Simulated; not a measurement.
# Y2Mo2C: a trial structure relaxed

Aim: relax Y2Mo2C from this start, ThCr2Si2 type (I4/mmm, No. 139), and see where it ends.

Program: an electronic-structure code. Level of theory: DFT PBE, scalar-relativistic, plane waves, PAW. These are calculated values, not measurements.

## 1. The starting structure

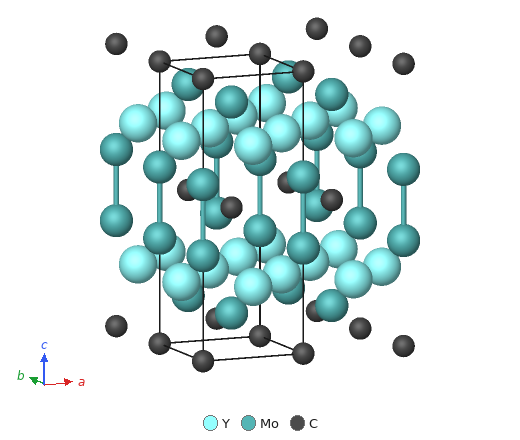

Start, viewed slightly off an axis; yttrium light teal, molybdenum teal, carbon dark grey. 2×2×1 cells are drawn. Atoms on the faces are drawn again on the opposite ones. The cell drawn here is the conventional one.

Coordinates:

```cif
data_structure
_symmetry_space_group_name_H-M 'P 1'
_symmetry_Int_Tables_number 1
_cell_length_a 6.0697
_cell_length_b 6.0697
_cell_length_c 6.0697
_cell_angle_alpha 140.794
_cell_angle_beta 140.794
_cell_angle_gamma 56.650
_cell_volume 88.63
loop_
_atom_site_label
_atom_site_type_symbol
_atom_site_fract_x
_atom_site_fract_y
_atom_site_fract_z
_atom_site_occupancy
Y1 Y 0.25000 0.75000 0.50000 1
Y2 Y 0.75000 0.25000 0.50000 1
Mo1 Mo 0.62600 0.62600 0.00000 1
Mo2 Mo 0.37400 0.37400 0.00000 1
C1 C 0.00000 0.00000 0.00000 1
```

## 2. A first look at the start

Contents of input.yaml:

```yaml
crystal:
  lattice:
    - [-2.0363762906, 2.0363762906, 5.3429674951]
    - [2.0363762906, -2.0363762906, 5.3429674951]
    - [2.0363762906, 2.0363762906, -5.3429674951]
  atoms:
    - { symbol: "Y", position: [0.25, 0.75, 0.5] }
    - { symbol: "Y", position: [0.75, 0.25, 0.5] }
    - { symbol: Mo, position: [0.626, 0.626, 0.0] }
    - { symbol: Mo, position: [0.374, 0.374, 0.0] }
    - { symbol: C, position: [0.0, 0.0, 0.0] }
basis:
  ecutwfc: 420
kpoints:
  mp_grid: { grid: [6, 6, 6] }
hamiltonian:
  xc: pbe
scf:
  occupations: { method: gaussian, width: 0.1 }
  lower_state_search: "off"
output:
  forces: true
  stress: true
  eigenvalues: true
```

On the command line:

```
dft run input.yaml --threads 1 --pin off --max-ram 2560MiB --backend cpu --events-out ev --progress --plain --runs-dir out
```

What it wrote, shortened:

```text
[...]
SCF converged after 7 iterations
Free energy (F): -17843.956365 eV
[...]
E sigma→0 (E₀):  -17843.941291 eV
Entropy (-TS):   -0.030148 eV (-6.030 meV/atom)
Fermi energy:    14.330436 eV
[...]
--- Forces (eV/Å), atoms counted from 1 ---
  atom   1  Y     -0.00000000     0.00000000    -0.00000000
  atom   2  Y      0.00000000     0.00000000     0.00000000
  atom   3  Mo     0.00000000    -0.00000000    -7.33797888
  atom   4  Mo    -0.00000000    -0.00000000     7.33797888
  atom   5  C      0.00000000    -0.00000000     0.00000000
[...]
--- Stress (GPa, compression-positive) ---
       29.732139       0.000000      -0.000000
        0.000000      29.732139      -0.000000
        0.000000      -0.000000      11.037936
  P = ⅓ Tr σ = 23.5007 GPa (235.007 kbar)
--- Band table (eV; the first three rows and the last of 30) ---
[...]
```

Run time: 6.2 s. Hardware: 1 thread of Arm Neoverse V1, shared host; peak memory 0.38 GiB.

Read-out: pressure 23.5 GPa, largest force 7.34 eV/Å, gap on this mesh none (metal). With stress or forces this large, a rough relaxation on a coarse mesh goes ahead of the careful one.

## 3. Coarse relaxation

input.yaml: that of step 2 with these lines changed.

```diff
@@ -24 +24,6 @@
   eigenvalues: true
+relax:
+  adjacent_minimum: "off"
+  f_tol: 0.04
+  max_steps: 70
+  cell: { stress_tol: 0.4 }
```

On the command line:

```
dft run input.yaml --threads 1 --pin off --max-ram 2560MiB --backend cpu --events-out ev --progress --plain --runs-dir out
```

What it wrote:

```text
Warning: RAYON_NUM_THREADS=1 ignored (pool sized by the plan → 1); use --threads N
basis.fft_grid_basis auto: the FFT boxes are laid along the combinations [[1, 0, 1], [0, 1, 1], [0, 0, 1]] of the cell's own vectors, 4.073, 4.073 and 6.070 Å long. The dense box has 30×30×45 points. Along the cell's own vectors, as sized, it would have 45×45×45, 2.25 times as many. Of the 16 symmetry operations that the crystal satisfies within crystal.symmetry.tolerance (time reversal apart; of a slab, those that keep its plane) the dense box along the cell's own vectors carries 16, and the one as laid loses 12 of those. basis.fft_grid_basis: typed keeps the cell's own vectors: state it where this run's energies or levels are differenced outside the engine with another run's, or held beside a run that keeps those vectors.
Engine: dft, aarch64-unknown-linux-gnu
Pseudopotentials: kind: paw
Pseudopotential: Y, paw, valence charge 11, recommended cutoff 420 eV (normal), Y.paw
Pseudopotential: Mo, paw, valence charge 14, recommended cutoff 420 eV (normal), Mo.paw
Pseudopotential: C, paw, valence charge 4, recommended cutoff 420 eV (normal), C.paw
Functional definition: PBE
  parameter kappa = 0.804
  parameter beta = 0.06672455060314922
  exchange = pbe_x(kappa = kappa, mu = beta*pi^2/3)
  correlation = pbe_c(beta = beta)
Crystal: 5 atoms, lattice volume = 88.625 Å³
Basis set: ecut = 420 eV, 1717 PW (Γ), FFT grids on a1+a3, a2+a3, a3, exchange–correlation on 60×60×90 points (8 copies of the dense FFT grid, shifted against one another)
Bands: 33, of which v1, the nominal top of the filled ones, is band 27 counted from 1 (26 counted from 0)
Symmetry: 16 space group operations
Space group: I4/mmm (ITA 139), of the structure as read, at distance tolerance 4.5e-5 Å
k-points: 30 of 216
Non-local potential: Y, projectors of the file, l = 0: 3, l = 1: 2, l = 2: 2, l = 3: 1
Non-local potential: Mo, projectors of the file, l = 0: 3, l = 1: 2, l = 2: 2, l = 3: 1
Non-local potential: C, projectors of the file, l = 0: 2, l = 1: 2, l = 2: 1
PAW form: soft (Blöchl's): semilocal exchange-correlation on the pseudo side does not see the compensation charge
PAW one-centre angular grid: Y, 590 points (default); XC on 64 Gauss nodes
PAW one-centre angular grid: Mo, 590 points (default); XC on 64 Gauss nodes
PAW one-centre angular grid: C, 110 points (default); XC on 64 Gauss nodes
Initial density: superposition of atomic densities (neutral atoms: chi_scale 0, normalization atom), corrected by the library's trained network
Initial wavefunctions: pseudopotential atomic-orbital guess
Functional: x = pbe(κ = 0.804, μ = 0.2195149727645171), c = pbe(β = 0.06672455060314922)
SCF iter   1: F=—  HF=-17843.976187 eV  |F-HF|=—  |Δ(HF+E_count)|=         —  Δρ=1.14e-2  dr2=1.51e-1  ethr=1.77e-3  ⟨swp⟩=5.7  Hψ=3689  notcnv=0
preconditioner: auto → Kerker (q_TF=auto, 2.512 Å⁻¹)  [metal: Δε(μ)=0.008 eV  Ē_g=10.539 eV  σ=0.100 eV  W_gap=0.04  n_scr=32 (ndim 8)  ℏωp=23.0 eV  f_vac=0.000  D(μ)=5.93/eV (n_scr^D=60)]
SCF iter   2: F=—  HF=-17843.960501 eV  |F-HF|=—  |Δ(HF+E_count)|=   1.57e-2  Δρ=5.66e-3  dr2=3.68e-2  ethr=2.79e-4  ⟨swp⟩=1.0  Hψ=1230  notcnv=0
SCF iter   3: F=—  HF=-17843.956340 eV  |F-HF|=—  |Δ(HF+E_count)|=   4.16e-3  Δρ=1.05e-3  dr2=1.17e-3  ethr=6.81e-5  ⟨swp⟩=2.0  Hψ=1505  notcnv=0
SCF iter   4: F=—  HF=-17843.956367 eV  |F-HF|=—  |Δ(HF+E_count)|=   2.68e-5  Δρ=3.28e-4  dr2=1.70e-4  ethr=2.16e-6  ⟨swp⟩=2.4  Hψ=1649  notcnv=0
SCF iter   5: F=—  HF=-17843.956365 eV  |F-HF|=—  |Δ(HF+E_count)|=   1.41e-6  Δρ=9.90e-5  dr2=1.54e-5  ethr=3.15e-7  ⟨swp⟩=2.0  Hψ=1277  notcnv=0
SCF iter   6: F=—  HF=-17843.956365 eV  |F-HF|=—  |Δ(HF+E_count)|=   5.02e-7  Δρ=2.78e-5  dr2=7.46e-7  ethr=2.84e-8  ⟨swp⟩=2.0  Hψ=1287  notcnv=0  defer=2
SCF iter   7: F=-17843.956365 eV  HF=-17843.956365 eV  |F-HF|=5.27e-9  |Δ(HF+E_count)|=   1.92e-7  Δρ=4.92e-6  dr2=1.88e-8  ethr=1.85e-10  ⟨swp⟩=7.9  Hψ=3756  notcnv=0
SCF 1 converged in 7 iterations: F = -17843.956365 eV  dr2 = 1.88e-8
relax step   1: F+E_penalty+E_count = -17843.95636496 eV  Δ(F+E_penalty+E_count) = +0.000e0 eV  max|allowed force component| = 7.338e0 eV/Å  Δτ_max = 0.0000 Å  P = +23.501 GPa  Ω = 88.625 Å³  (7 SCF iters, dr2 threshold 1.00e-7 eV, accepted)
Crystal: 5 atoms, lattice volume = 92.862 Å³
Basis set: ecut = 420 eV, 1781 PW (Γ), FFT grids on a1+a3, a2+a3, a3, exchange–correlation on 60×60×90 points (8 copies of the dense FFT grid, shifted against one another)
Initial density: handed on by an earlier stage of this run
Initial wavefunctions: those handed on with the density
SCF iter   1: F=—  HF=-17847.115228 eV  |F-HF|=—  |Δ(HF+E_count)|=         —  Δρ=2.85e-2  dr2=2.64e0  ethr=3.10e-3  ⟨swp⟩=8.2  Hψ=4450  notcnv=0
preconditioner: auto → Kerker (q_TF=auto, 2.493 Å⁻¹)  [metal: Δε(μ)=0.039 eV  Ē_g=10.336 eV  σ=0.100 eV  W_gap=0.22  n_scr=32 (ndim 8)  ℏωp=22.5 eV  f_vac=0.000  D(μ)=5.35/eV (n_scr^D=44)]
SCF iter   2: F=—  HF=-17846.869133 eV  |F-HF|=—  |Δ(HF+E_count)|=   2.46e-1  Δρ=1.40e-2  dr2=6.48e-1  ethr=3.10e-3  ⟨swp⟩=1.2  Hψ=1235  notcnv=0
SCF iter   3: F=—  HF=-17846.781766 eV  |F-HF|=—  |Δ(HF+E_count)|=   8.74e-2  Δρ=2.61e-3  dr2=1.40e-2  ethr=1.20e-3  ⟨swp⟩=2.0  Hψ=1381  notcnv=0  defer=13
SCF iter   4: F=—  HF=-17846.779314 eV  |F-HF|=—  |Δ(HF+E_count)|=   2.45e-3  Δρ=7.41e-4  dr2=7.34e-4  ethr=2.58e-5  ⟨swp⟩=2.1  Hψ=1276  notcnv=0  defer=13
SCF iter   5: F=—  HF=-17846.779260 eV  |F-HF|=—  |Δ(HF+E_count)|=   5.38e-5  Δρ=1.89e-4  dr2=3.79e-5  ethr=1.36e-6  ⟨swp⟩=2.0  Hψ=1287  notcnv=0  defer=13
SCF iter   6: F=—  HF=-17846.779267 eV  |F-HF|=—  |Δ(HF+E_count)|=   7.48e-6  Δρ=5.21e-5  dr2=2.92e-6  ethr=7.02e-8  ⟨swp⟩=2.0  Hψ=1300  notcnv=0  defer=13
SCF iter   7: F=-17846.779268 eV  HF=-17846.779268 eV  |F-HF|=6.14e-8  |Δ(HF+E_count)|=   6.48e-7  Δρ=1.60e-5  dr2=3.01e-7  ethr=9.26e-10  ⟨swp⟩=7.3  Hψ=3800  notcnv=0
the search or the solves at the SCF's close seem to have found levels that the self-consistency loop had missed (the run counts 1). By its estimate they hold under 1e-12 electrons; where the run keeps them, the occupations were computed again with them
SCF 2 converged in 7 iterations: F = -17846.779268 eV  dr2 = 3.01e-7
relax step   2: F+E_penalty+E_count = -17846.77926802 eV  Δ(F+E_penalty+E_count) = -2.823e0 eV  max|allowed force component| = 4.050e0 eV/Å  Δτ_max = 0.1941 Å  P = +14.193 GPa  Ω = 92.862 Å³  energy of the carried Pulay correction = -1.727e-3 eV  (7 SCF iters, dr2 threshold 5.00e-7 eV, accepted)
Crystal: 5 atoms, lattice volume = 99.644 Å³
Basis set: ecut = 420 eV, 1971 PW (Γ), FFT grids on a1+a3, a2+a3, a3, exchange–correlation on 60×60×90 points (8 copies of the dense FFT grid, shifted against one another)
SCF iter   1: F=—  HF=-17848.196242 eV  |F-HF|=—  |Δ(HF+E_count)|=         —  Δρ=3.03e-2  dr2=3.06e0  ethr=3.10e-3  ⟨swp⟩=7.5  Hψ=4037  notcnv=0
preconditioner: auto → Kerker (q_TF=auto, 2.463 Å⁻¹)  [metal: Δε(μ)=0.039 eV  Ē_g=3.891 eV  σ=0.100 eV  W_gap=0.22  n_scr=32 (ndim 8)  ℏωp=17.4 eV  f_vac=0.000  D(μ)=5.73/eV (n_scr^D=60)]
SCF iter   2: F=—  HF=-17847.915202 eV  |F-HF|=—  |Δ(HF+E_count)|=   2.81e-1  Δρ=1.47e-2  dr2=7.50e-1  ethr=3.10e-3  ⟨swp⟩=1.5  Hψ=1252  notcnv=0  defer=1
SCF iter   3: F=—  HF=-17847.817558 eV  |F-HF|=—  |Δ(HF+E_count)|=   9.76e-2  Δρ=2.65e-3  dr2=1.03e-2  ethr=1.39e-3  ⟨swp⟩=2.2  Hψ=1451  notcnv=0  defer=7
SCF iter   4: F=—  HF=-17847.816234 eV  |F-HF|=—  |Δ(HF+E_count)|=   1.32e-3  Δρ=6.00e-4  dr2=5.93e-4  ethr=1.90e-5  ⟨swp⟩=2.0  Hψ=1401  notcnv=0  defer=11
SCF iter   5: F=—  HF=-17847.816224 eV  |F-HF|=—  |Δ(HF+E_count)|=   9.78e-6  Δρ=1.40e-4  dr2=2.40e-5  ethr=1.10e-6  ⟨swp⟩=2.2  Hψ=1248  notcnv=0  defer=11
SCF iter   6: F=—  HF=-17847.816212 eV  |F-HF|=—  |Δ(HF+E_count)|=   1.29e-5  Δρ=3.89e-5  dr2=2.20e-6  ethr=4.44e-8  ⟨swp⟩=2.0  Hψ=1278  notcnv=0  defer=11
SCF iter   7: F=-17847.816212 eV  HF=-17847.816212 eV  |F-HF|=2.03e-8  |Δ(HF+E_count)|=   5.28e-7  Δρ=1.12e-5  dr2=1.58e-7  ethr=9.26e-10  ⟨swp⟩=6.9  Hψ=3816  notcnv=0
SCF 3 converged in 7 iterations: F = -17847.816212 eV  dr2 = 1.58e-7
relax step   3: F+E_penalty+E_count = -17847.81621205 eV  Δ(F+E_penalty+E_count) = -1.037e0 eV  max|allowed force component| = 3.038e0 eV/Å  Δτ_max = 0.1949 Å  P = +15.275 GPa  Ω = 99.644 Å³  energy of the carried Pulay correction = -4.331e-3 eV  (7 SCF iters, dr2 threshold 5.00e-7 eV, accepted)
[... 12 lines left out ...]
relax step   4: F+E_penalty+E_count = -17848.43265597 eV  Δ(F+E_penalty+E_count) = -6.164e-1 eV  max|allowed force component| = 1.624e0 eV/Å  Δτ_max = 0.0401 Å  P = +2.704 GPa  Ω = 110.499 Å³  energy of the carried Pulay correction = -8.132e-3 eV  (7 SCF iters, dr2 threshold 5.00e-7 eV, accepted)
[... 12 lines left out ...]
relax step   5: F+E_penalty+E_count = -17848.65428897 eV  Δ(F+E_penalty+E_count) = -2.216e-1 eV  max|allowed force component| = 2.615e-1 eV/Å  Δτ_max = 0.0762 Å  P = +0.233 GPa  Ω = 119.154 Å³  energy of the carried Pulay correction = -1.088e-2 eV  (7 SCF iters, dr2 threshold 5.00e-7 eV, accepted)
[... 12 lines left out ...]
relax step   6: F+E_penalty+E_count = -17848.65863599 eV  Δ(F+E_penalty+E_count) = -4.347e-3 eV  max|allowed force component| = 1.106e-1 eV/Å  Δτ_max = 0.0162 Å  P = +0.066 GPa  Ω = 120.403 Å³  energy of the carried Pulay correction = -1.126e-2 eV  (6 SCF iters, dr2 threshold 5.00e-7 eV, accepted)
[... 12 lines left out ...]
relax step   7: F+E_penalty+E_count = -17848.65937128 eV  Δ(F+E_penalty+E_count) = -7.353e-4 eV  max|allowed force component| = 2.806e-2 eV/Å  Δτ_max = 0.0006 Å  P = -0.009 GPa  Ω = 120.188 Å³  energy of the carried Pulay correction = -1.120e-2 eV  (6 SCF iters, dr2 threshold 5.00e-7 eV, accepted)
[... 11 lines left out ...]
relax step   8: F+E_penalty+E_count = -17848.70102458 eV  Δ(F+E_penalty+E_count) = -4.165e-2 eV  max|allowed force component| = 2.744e-2 eV/Å  Δτ_max = 0.0000 Å  P = +0.435 GPa  Ω = 120.188 Å³  stress off target by 6.80e-1 GPa  SCF on the basis re-selected at this cell (its energy is not comparable with the rows above)  (6 SCF iters)
[... 12 lines left out ...]
relax step   9: F+E_penalty+E_count = -17848.70228597 eV  Δ(F+E_penalty+E_count) = -1.261e-3 eV  max|allowed force component| = 2.853e-2 eV/Å  Δτ_max = 0.0045 Å  P = -0.077 GPa  Ω = 121.405 Å³  energy of the carried Pulay correction = -3.695e-4 eV  (6 SCF iters, dr2 threshold 5.00e-7 eV, accepted)
iter 1 solved again at ethr=1.16e-7 eV; its pass at ethr=3.10e-3 eV (dr2=6.26e-5 eV) is discarded
SCF iter   1: F=—  HF=-17848.702623 eV  |F-HF|=—  |Δ(HF+E_count)|=         —  Δρ=5.54e-5  dr2=4.84e-7  ethr=1.16e-7  ⟨swp⟩=3.2  Hψ=6652  notcnv=0
preconditioner: auto → Kerker (q_TF=auto, 2.384 Å⁻¹)  [metal: Δε(μ)=0.011 eV  Ē_g=3.256 eV  σ=0.100 eV  W_gap=0.06  n_scr=32 (ndim 8)  ℏωp=15.8 eV  f_vac=0.000  D(μ)=8.78/eV (n_scr^D=102)]
SCF iter   2: F=—  HF=-17848.702643 eV  |F-HF|=—  |Δ(HF+E_count)|=   1.92e-5  Δρ=2.79e-5  dr2=7.59e-8  ethr=8.96e-10  ⟨swp⟩=1.8  Hψ=1126  notcnv=0
SCF iter   3: F=—  HF=-17848.702649 eV  |F-HF|=—  |Δ(HF+E_count)|=   6.53e-6  Δρ=3.11e-6  dr2=4.55e-9  ethr=1.40e-10  ⟨swp⟩=2.0  Hψ=1286  notcnv=0
iter 4 did not close the SCF: its close was put off for the readings that it lacked (scf_convergence_deferred on its scf_iter line)
SCF iter   4: F=-17848.702649 eV  HF=-17848.702649 eV  |F-HF|=1.74e-9  |Δ(HF+E_count)|=   6.05e-8  Δρ=6.83e-7  dr2=7.35e-10  ethr=8.43e-12  ⟨swp⟩=2.0  Hψ=1286  notcnv=0
iter 5 did not close the SCF: its close was put off for the readings that it lacked (scf_convergence_deferred on its scf_iter line)
SCF iter   5: F=-17848.702649 eV  HF=-17848.702649 eV  |F-HF|=0.00e0  |Δ(HF+E_count)|=   1.90e-9  Δρ=9.98e-8  dr2=1.49e-11  ethr=1.36e-12  ⟨swp⟩=2.0  Hψ=1312  notcnv=0
SCF iter   6: F=-17848.702649 eV  HF=-17848.702649 eV  |F-HF|=3.64e-12  |Δ(HF+E_count)|=    0.00e0  Δρ=2.62e-8  dr2=6.13e-13  ethr=1.00e-12  ⟨swp⟩=1.3  Hψ=2151  notcnv=0
SCF 10 converged in 6 iterations: F = -17848.702649 eV  dr2 = 6.13e-13
relax step  10: F+E_penalty+E_count = -17848.70264930 eV  Δ(F+E_penalty+E_count) = -3.633e-4 eV  max|allowed force component| = 2.861e-2 eV/Å  Δτ_max = 0.0000 Å  P = -0.078 GPa  Ω = 121.405 Å³  stress off target by 1.05e-1 GPa  SCF on the basis re-selected at this cell (its energy is not comparable with the rows above)  (6 SCF iters)
basis re-selected at this cell: Δ(F+E_penalty+E_count) = -3.633e-4 eV, ΔP = -0.001 GPa vs the last step (what re-selecting the basis moved, of the pressure what is left beyond the Pulay correction that the steps carried, after the strain that the cell walked since its last selection, with what the two solves' SCF thresholds leave and, on support functions, any second-order correction that the steps lacked; it is no measure of the basis error at this ecutwfc). This SCF's stress stands 1.05e-1 GPa from its target on what of the cell is left free (relax.cell.stress_tol is 4.00e-1 GPa) and its largest allowed force component is 2.86e-2 eV/Å (relax.f_tol is 4.00e-2 eV/Å): within both
SCF converged after 6 iterations
Free energy (F): -17848.702649 eV
Harris-Foulkes:  -17848.702649 eV  (|F-HF|=3.64e-12)
Internal energy: -17848.658737 eV  (E = F + TS)
E sigma→0 (E₀):  -17848.680693 eV
Entropy (-TS):   -0.043912 eV (-8.782 meV/atom)
Fermi energy:    10.101511 eV
--- Per-component energies (eV) ---
  E_band       = -604.356244
  E_kinetic    = 1571.145962
  E_local      = -4265.132069  (includes V_loc(G=0)·N_el)
  E_nonlocal   = 425.398784
  E_hartree    = 1486.557851
  E_xc         = -753.690016
  E_vxc        = -904.947420  (∫ρ·V_xc dr)
  E_paw        = -12154.377342  (= ΣΔE_a)
  E_vpaw       = -403.937299  (= ΣTr[D̂ρ^β])
  E_aug_tail   = 0.000087  (compensation charges beyond the density's cutoff)
  E_ewald      = -4158.561995
  E_smearing   = -0.043912  (= −TS)
  E_closure    = -0.000000  (closes the sum)
  Σ components = -17848.702649   (vs F -17848.702649, Δ=0.00e0)
--- Forces (eV/Å), atoms counted from 1 ---
  atom   1  Y      0.00000000     0.00000000     0.00000000
  atom   2  Y     -0.00000000     0.00000000    -0.00000000
  atom   3  Mo     0.00000000     0.00000000    -0.02860891
  atom   4  Mo    -0.00000000     0.00000000     0.02860891
  atom   5  C      0.00000000     0.00000000     0.00000000
  max |Σ_I F_I| component: 1.04e-17 eV/Å
--- Stress (GPa, compression-positive) ---
       -0.064780      -0.000000       0.000000
       -0.000000      -0.064780       0.000000
        0.000000       0.000000      -0.105177
  P = ⅓ Tr σ = -0.0782 GPa (-0.782 kbar)
--- Band table (eV; the first three rows and the last of 30) ---
  k-point 0: bands = ["-51.1184", "-50.1631", "-32.1522", "-31.9514", "-26.9308", "-24.9780", "-24.9780", "-24.3579", "-24.3579", "-23.0390", "-12.5573", "-12.5573", "-12.2190", "-12.0031", "-11.7508", "-11.7508", "1.3950", "6.1347", "7.0445", "7.0445", "7.9020", "7.9245", "8.6750", "8.7183", "8.8081", "9.5017", "9.5017", "9.6892", "10.8566", "10.9631", "10.9782", "11.3616", "11.3616"]
  k-point 1: bands = ["-51.1183", "-50.1630", "-32.1269", "-31.9763", "-26.9327", "-24.9793", "-24.9780", "-24.3588", "-24.3572", "-23.0391", "-12.5907", "-12.3454", "-12.1902", "-12.0288", "-12.0019", "-11.7290", "1.5166", "6.4377", "7.0638", "7.0997", "7.4899", "8.2722", "8.7021", "8.7544", "9.0203", "9.6730", "9.7527", "9.9516", "10.7490", "11.0006", "11.2410", "11.4054", "11.5960"]
  k-point 2: bands = ["-51.1182", "-50.1629", "-32.0759", "-32.0256", "-26.9367", "-24.9820", "-24.9779", "-24.3606", "-24.3560", "-23.0393", "-12.6564", "-12.4737", "-12.1318", "-12.0797", "-11.8990", "-11.6850", "1.6861", "6.8018", "7.0432", "7.2480", "7.4650", "8.3967", "8.9206", "9.3316", "9.3675", "9.7484", "9.7963", "10.2338", "10.5080", "10.6285", "10.9172", "11.1289", "12.1509"]
  k-point 29: bands = ["-51.1183", "-50.1631", "-32.1504", "-31.9514", "-26.9390", "-24.9788", "-24.9788", "-24.3569", "-24.3569", "-23.0294", "-12.5591", "-12.5591", "-12.2259", "-12.0025", "-11.7501", "-11.7501", "1.4774", "6.2863", "6.7200", "7.2882", "7.2882", "8.1948", "8.8640", "8.9985", "9.1951", "9.4867", "9.6125", "9.6125", "10.0105", "10.0105", "10.4897", "10.9003", "11.9324"]
--- Relaxed structure (8 steps of the walk, 8 accepted, 2 SCFs on fresh bases) ---
  F+E_penalty+E_count = -17848.70264930 eV   max|allowed force component| = 2.861e-2 eV/Å   (the final SCF, on the basis selected at the relaxed cell)
  cell:  # Å, volume = 121.4049 Å³
    - [-2.233827607940218, 2.233827607940218, 6.082428420500107]
    - [2.233827607940218, -2.233827607940218, 6.082428420500107]
    - [2.233827607940218, 2.233827607940218, -6.082428420500107]
  atoms:
    - { symbol: Y, position: [0.25, 0.75, 0.49999999999999994] }
    - { symbol: Y, position: [0.75, 0.25, 0.49999999999999994] }
    - { symbol: Mo, position: [0.5842306693573749, 0.5842306693573749, 2.2589874551456835e-33] }
    - { symbol: Mo, position: [0.4157693306426251, 0.4157693306426251, 2.1352946946863138e-33] }
    - { symbol: C, position: [-5.844134855062996e-19, -5.844134855063018e-19, -2.5830421035696242e-33] }
```

Wall time 63 s (1 thread of Arm Neoverse V1, shared host); peak memory 0.43 GiB.

Relaxation path:

```csv
step,E - E(step 1) (eV/cell),largest force component (eV/Å),pressure (GPa),volume (Å³)
1,0.0000,7.3380,23.50,88.63
2,-2.8229,4.0499,14.19,92.86
3,-3.8598,3.0376,15.28,99.64
4,-4.4763,1.6243,2.70,110.50
5,-4.6979,0.2615,0.23,119.15
6,-4.7023,0.1106,0.07,120.40
7,-4.7030,0.0281,-0.01,120.19
8,-4.7447,0.0274,0.44,120.19
9,-4.7459,0.0285,-0.08,121.40
10,-4.7463,0.0286,-0.08,121.40
```

Step 1 is the start. Steps 8, 10 each repeat the geometry before them on a plane-wave basis chosen anew, so the energy can jump there without any move.

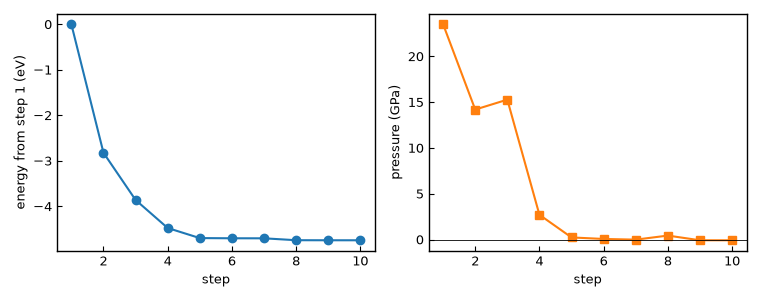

Energy and pressure along the relaxation.

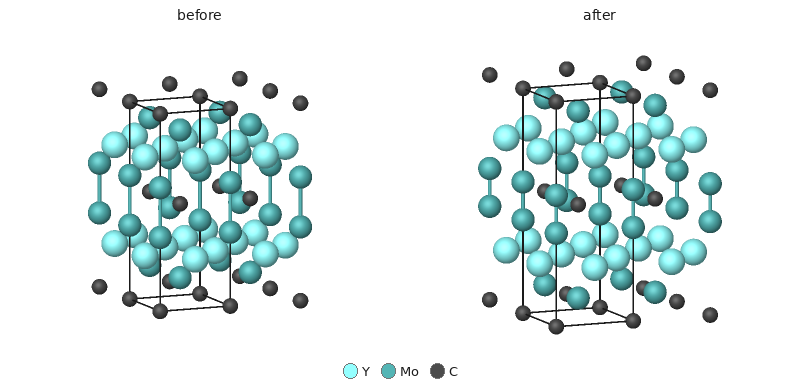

Before and after, at one scale.

Lengths and angles in the start's conventional setting:

|  | before | after | change |
| --- | --- | --- | --- |
| a (Å) | 4.073 | 4.468 | +9.7 % |
| b (Å) | 4.073 | 4.468 | +9.7 % |
| c (Å) | 10.686 | 12.165 | +13.8 % |
| volume (Å³/atom) | 17.73 | 24.28 | +37.0 % |
| shortest distance (Å) | 2.430 | 2.049 | -15.6 % |
| space group (0.01 Å) | I4/mmm | I4/mmm | same |

The run keeps the 16 symmetry operations of the start, so it could not have lowered the symmetry.

(Continued in part 2 of 3.)
